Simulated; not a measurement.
**Run report: SnGeSe₂, single-point calculation**

The run: single-point calculation of SnGeSe₂ (4 atoms in the cell). Method and program: DFT, PBE, plane waves, PAW, no spin polarisation.

The structure was built on a prototype by a generator; it need not be a known phase. The geometry comes from this level: r2SCAN (a point of a series of strains). It belongs to a series of runs on one base structure; here: biaxial_xy strain -0.5%. Figures and captions count atoms from 1; the log counts them from 0 in places.

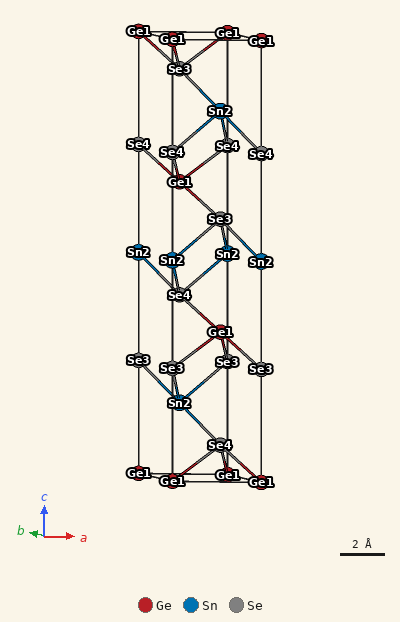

Figure 1. The structure as given in the input (ball-and-stick view of the cell 3 times as large as that of the calculation, set on its symmetry axes, seen at an oblique angle; atoms are numbered from 1 in the order of the input). Near neighbours in the crystal (not all of them lie inside the picture): Ge has 6 Se at 2.83 Å; Sn has 6 Se at 2.97 Å; Se has 3 Ge at 2.83 Å and 3 Sn at 2.97 Å.

## Input
```yaml
crystal:
  lattice:
    - [2.0427408404, 1.1793769741, 6.7341196005]
    - [-2.0427408404, 1.1793769741, 6.7341196005]
    - [0.0, -2.3587539482, 6.7341196005]
  atoms:
    - { symbol: Ge, position: [1.0, 0.0, 0.0] }
    - { symbol: Sn, position: [0.5, 0.5, 0.5] }
    - { symbol: Se, position: [0.2557224833, 0.2557224833, 0.2557224833] }
    - { symbol: Se, position: [0.7442775167, 0.7442775167, 0.7442775167] }
kpoints:
  mp_grid: { grid: [8, 8, 8] }
  band_path:
    path:
      - [0.0, 0.0, 0.0]
      - [0.5, 0.5, 0.5]
      - [0.8126709304, 0.1873290696, 0.5]
      - [0.5, -0.1873290696, 0.1873290696]
      - [0.5, 0.0, 0.0]
      - [0.3436645348, -0.3436645348, 0.0]
      - [0.6563354652, 0.0, 0.3436645348]
      - [0.5, 0.0, 0.5]
      - [0.5156335465, 0.0, 0.4843664535]
      - [-0.02181, -0.000651, 0.01888]
      - [-0.00415, 0.472412, -0.48348]
    npoints: 1
hamiltonian:
  xc: pbe
scf:
  occupations: { method: fermi_dirac, width: 0.02 }
  n_extra_bands: 5
output:
  forces: true
  stress: true
  eigenvalues: true
```

Run on 4 threads of Arm Neoverse N1, 90 GiB of memory available, shared host.

Launched with:
```bash
dft run input.yaml --threads 4 --pin off --max-ram 3686MiB --backend cpu --events-out ev --progress --plain --runs-dir out
```

## Log
```
basis.fft_grid_basis auto: the FFT boxes are laid along the combinations [[1, 0, -1], [0, 1, -1], [0, 0, 1]] of the cell's own vectors, 4.085, 4.085 and 7.135 Å long. The dense box has 30×30×48 points. Along the cell's own vectors, as sized, it would have 48×48×48, 2.56 times as many. Of the 12 symmetry operations that the crystal satisfies within crystal.symmetry.tolerance (time reversal apart; of a slab, those that keep its plane) the dense box along the cell's own vectors carries 12, and the one as laid loses 8 of those. basis.fft_grid_basis: typed keeps the cell's own vectors: state it where this run's energies or levels are differenced outside the engine with another run's, or held beside a run that keeps those vectors.
scf.n_extra_bands = 5 over 30 filled bands (N_el = 60.0): the run solves 35 bands
Engine: dft, aarch64-unknown-linux-gnu
Pseudopotentials: kind: paw
Pseudopotential: Ge, paw, valence charge 14, recommended cutoff 420 eV (normal), Ge.paw
Pseudopotential: Sn, paw, valence charge 14, recommended cutoff 420 eV (normal), Sn.paw
Pseudopotential: Se, paw, valence charge 16, recommended cutoff 420 eV (normal), Se.paw
Functional definition: PBE
  parameter kappa = 0.804
  parameter beta = 0.06672455060314922
  exchange = pbe_x(kappa = kappa, mu = beta*pi^2/3)
  correlation = pbe_c(beta = beta)
Crystal: 4 atoms, lattice volume = 97.341 Å³
Basis set: ecut = 420 eV, 1901 PW (Γ), FFT grids on a1−a3, a2−a3, a3, exchange–correlation on 60×60×96 points (8 copies of the dense FFT grid, shifted against one another)
Bands: 35, of which v1, the nominal top of the filled ones, is band 30 counted from 1 (29 counted from 0)
Symmetry: 12 space group operations
Space group: R-3m (ITA 166), of the structure as read, at distance tolerance 4.6e-5 Å
k-points: 65 of 512
Non-local potential: Ge, projectors of the file, l = 0: 2, l = 1: 2, l = 2: 3, l = 3: 1
Non-local potential: Sn, projectors of the file, l = 0: 2, l = 1: 2, l = 2: 2, l = 3: 2
Non-local potential: Se, projectors of the file, l = 0: 2, l = 1: 2, l = 2: 3, l = 3: 1
PAW form: soft (Blöchl's): semilocal exchange-correlation on the pseudo side does not see the compensation charge
PAW one-centre angular grid: Ge, 590 points (default); XC on 64 Gauss nodes
PAW one-centre angular grid: Sn, 590 points (default); XC on 64 Gauss nodes
PAW one-centre angular grid: Se, 590 points (default); XC on 64 Gauss nodes
Initial density: superposition of atomic densities (neutral atoms: chi_scale 0, normalization atom), corrected by the library's trained network
Initial wavefunctions: pseudopotential atomic-orbital guess
Functional: x = pbe(κ = 0.804, μ = 0.2195149727645171), c = pbe(β = 0.06672455060314922)
SCF iter   1: F=—  HF=-21258.593509 eV  |F-HF|=—  |Δ(HF+E_count)|=         —  Δρ=9.68e-4  dr2=1.24e-3  ethr=1.77e-3  ⟨swp⟩=6.8  Hψ=8937  notcnv=0
preconditioner: auto → Resta (q_TF=auto, 2.517 Å⁻¹)  ε∞=4.8  [insulator: Δε(μ)=0.305 eV  Ē_g=8.651 eV  σ=0.020 eV  W_gap=1.00  n_scr=28 (ndim 8)  ℏωp=16.8 eV  f_vac=0.011  D(μ)=0.00/eV (n_scr^D=0)  ε∞_Penn≈4.8]
SCF iter   2: F=—  HF=-21258.592200 eV  |F-HF|=—  |Δ(HF+E_count)|=   1.31e-3  Δρ=5.15e-4  dr2=2.26e-4  ethr=2.07e-6  ⟨swp⟩=2.1  Hψ=4959  notcnv=0  defer=43
SCF iter   3: F=—  HF=-21258.592268 eV  |F-HF|=—  |Δ(HF+E_count)|=   6.78e-5  Δρ=2.13e-4  dr2=4.39e-5  ethr=3.77e-7  ⟨swp⟩=2.0  Hψ=4170  notcnv=0  defer=43
SCF iter   4: F=—  HF=-21258.592307 eV  |F-HF|=—  |Δ(HF+E_count)|=   3.87e-5  Δρ=7.33e-5  dr2=4.54e-6  ethr=7.32e-8  ⟨swp⟩=2.1  Hψ=3166  notcnv=0  defer=43
SCF iter   5: F=—  HF=-21258.592310 eV  |F-HF|=—  |Δ(HF+E_count)|=   3.92e-6  Δρ=2.66e-5  dr2=7.93e-7  ethr=7.56e-9  ⟨swp⟩=2.0  Hψ=4170  notcnv=0  defer=43
SCF iter   6: F=-21258.592311 eV  HF=-21258.592311 eV  |F-HF|=3.66e-9  |Δ(HF+E_count)|=   6.67e-7  Δρ=8.89e-6  dr2=6.51e-8  ethr=1.67e-10  ⟨swp⟩=5.8  Hψ=10921  notcnv=0
SCF 1 converged in 6 iterations: F = -21258.592311 eV  dr2 = 6.51e-8
  greatest PAW one-centre occupation: 1.000 electrons in one spin orbital (limit 2), on the Se atom at site 3 (counted from 0), in its partial waves of l = 2
```

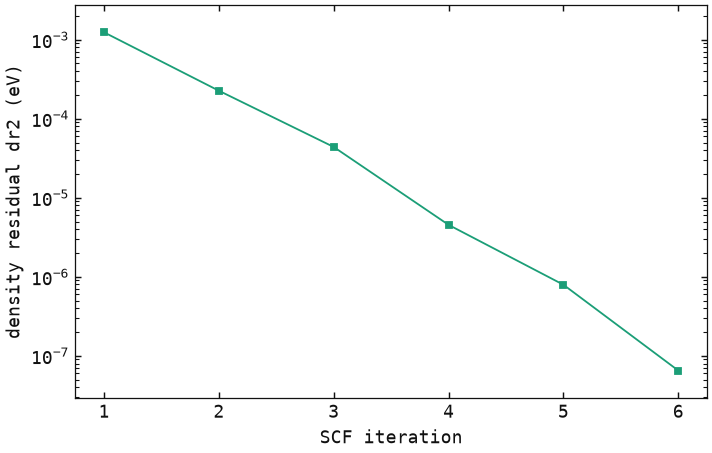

Figure 2. Convergence of the self-consistent field: density residual dr2 against the SCF iteration. The residual falls at every step.

```
NSCF: frozen V_eff on 11 k-points
SCF converged after 6 iterations
Free energy (F): -21258.592311 eV
Harris-Foulkes:  -21258.592311 eV  (|F-HF|=3.66e-9)
Internal energy: -21258.592309 eV  (E = F + TS)
E sigma→0 (E₀):  -21258.592310 eV
Entropy (-TS):   -0.000002 eV (-0.000 meV/atom)
Fermi energy:    9.741218 eV
--- Per-component energies (eV) ---
  E_band       = -969.559157
  E_kinetic    = 531.266794
  E_local      = -7872.840150  (includes V_loc(G=0)·N_el)
  E_nonlocal   = -810.772459
  E_hartree    = 3877.120864
  E_xc         = -667.522610
  E_vxc        = -357.597063  (∫ρ·V_xc dr)
  E_paw        = -9969.427540  (= ΣΔE_a)
  E_vpaw       = -213.864464  (= ΣTr[D̂ρ^β])
  E_aug_tail   = -0.000910  (compensation charges beyond the density's cutoff)
  E_ewald      = -6346.416298
  E_smearing   = -0.000002  (= −TS)
  E_closure    = -0.000000  (closes the sum)
  Σ components = -21258.592311   (vs F -21258.592311, Δ=0.00e0)
--- Forces (eV/Å), atoms counted from 1 ---
  atom   1  Ge     0.00000000     0.00000000    -0.00000000
  atom   2  Sn    -0.00000000    -0.00000000     0.00000000
  atom   3  Se     0.00000000     0.00000000     0.03851850
  atom   4  Se    -0.00000000    -0.00000000    -0.03851850
  max |Σ_I F_I| component: 6.94e-18 eV/Å
--- Stress (GPa, compression-positive) ---
        2.016028      -0.000000       0.000000
       -0.000000       2.016028      -0.000000
        0.000000       0.000000       1.793670
  P = ⅓ Tr σ = 1.9419 GPa (19.419 kbar)
--- Band table (eV; the first three rows and the last of 65) ---
  k-point 0: bands = ["-38.3139", "-38.3139", "-38.3138", "-38.3138", "-38.3129", "-38.3128", "-38.3113", "-38.3113", "-38.3112", "-38.3112", "-15.4586", "-15.4586", "-15.4556", "-15.4539", "-15.4539", "-12.1495", "-12.1495", "-12.1366", "-12.1305", "-12.1305", "-4.8827", "-3.6507", "0.7133", "4.2776", "7.2464", "7.2993", "7.2993", "7.5552", "7.5552", "9.6065", "9.9993", "10.5791", "10.5791", "13.8526", "13.8910"]
  k-point 1: bands = ["-38.3139", "-38.3139", "-38.3138", "-38.3138", "-38.3129", "-38.3128", "-38.3113", "-38.3112", "-38.3112", "-38.3111", "-15.4591", "-15.4582", "-15.4553", "-15.4541", "-15.4537", "-12.1511", "-12.1465", "-12.1348", "-12.1326", "-12.1307", "-4.7588", "-3.5917", "0.8697", "3.7006", "6.3658", "7.0712", "7.1827", "7.3587", "7.9843", "8.7579", "10.5440", "11.0101", "12.2961", "12.5086", "13.5947"]
  k-point 2: bands = ["-38.3139", "-38.3139", "-38.3138", "-38.3137", "-38.3128", "-38.3128", "-38.3112", "-38.3112", "-38.3112", "-38.3111", "-15.4605", "-15.4576", "-15.4550", "-15.4538", "-15.4530", "-12.1561", "-12.1400", "-12.1375", "-12.1303", "-12.1293", "-4.4112", "-3.4541", "1.2177", "2.7668", "4.8748", "6.6190", "6.8875", "6.9906", "7.8184", "8.7501", "10.7817", "11.7859", "11.8544", "13.1926", "13.2318"]
  k-point 64: bands = ["-38.3138", "-38.3138", "-38.3138", "-38.3138", "-38.3129", "-38.3129", "-38.3112", "-38.3112", "-38.3112", "-38.3112", "-15.4586", "-15.4586", "-15.4556", "-15.4539", "-15.4539", "-12.1495", "-12.1495", "-12.1365", "-12.1305", "-12.1305", "-4.5218", "-4.2155", "2.1062", "2.5524", "7.3618", "7.3618", "7.4027", "7.4027", "8.0778", "8.9619", "11.5472", "11.5472", "11.5709", "11.8866", "12.2209"]
```

## Key numbers

```csv
quantity,value
outcome,converged
space group (tolerance 0.01 Å),R-3m (166)
electrons treated,60
free energy,−21258.5923 eV
Fermi energy,9.741 eV
band gap,none (metallic)
pressure,1.94 GPa
largest force (length of the vector),0.039 eV/Å
wall time,7.5 s (CPU time 28 s)
peak memory,0.53 GiB
```
